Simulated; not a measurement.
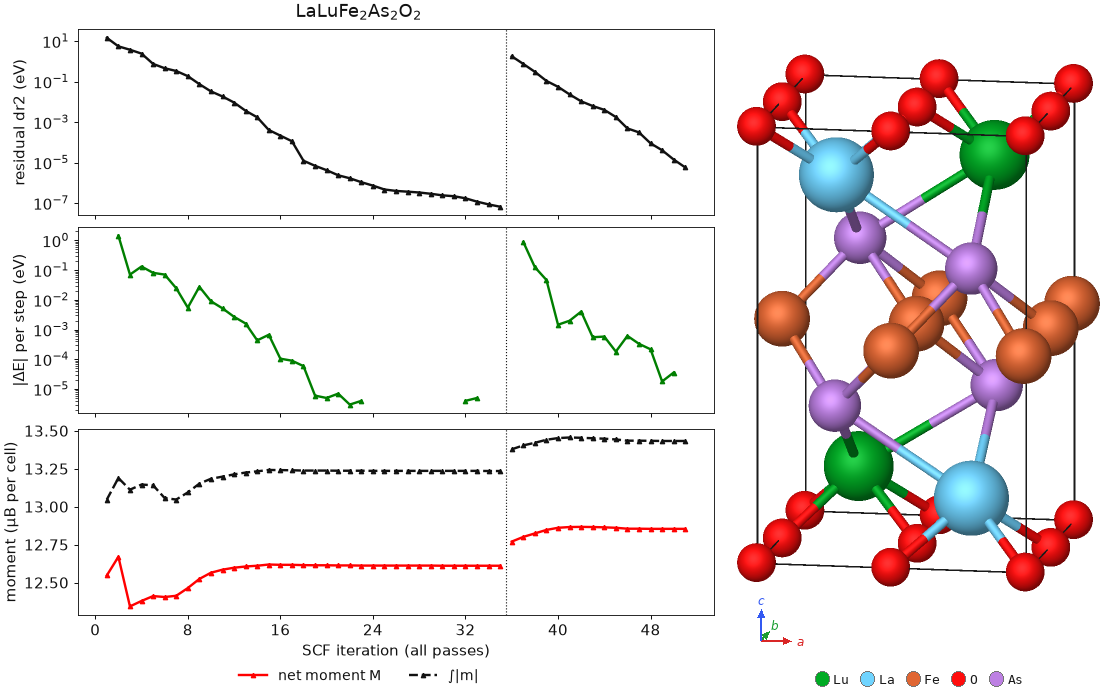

Beside the plot: the structure.

Plot: SCF iterations of a calculation: density residual dr2, step-to-step change of the Harris–Foulkes energy, magnetic moments. The run: LaLuFe₂As₂O₂ (16 atoms in the cell), by DFT r2SCAN, scalar-relativistic, plane waves, PAW; cutoff 500 eV, 4×4×4 k-mesh, Gaussian smearing of 0.05 eV, collinear spins. Each stretch between dotted lines is the SCF of one geometry step of a relaxation. Energy differences below 3 × 10⁻⁶ eV aren't drawn. dr2 is the charge part; the magnetisation has a residual of its own.

It was still iterating, at step 51, when the time limit ended it. There are 2 passes, of 35 and 16 iterations. In pass 2, the residual is still falling at the last step (down to 6 × 10⁻⁶). The program keeps the magnetisation out of the quasi-Newton mixer until iteration 2 and then restarts the mixer with it. The residual starts near 10 and ends near 6 × 10⁻⁶ eV. The net moment goes from 12.5 to 12.9 μB per cell, though in an unconverged run this needn't be final.

The r2SCAN cell relaxation behind this (16 atoms in its input) was stopped at its time limit after 7.2 min of wall time on 8 threads of Arm Neoverse V2, with a peak memory of 4.3 GiB. The host was shared, and the program was a development build.
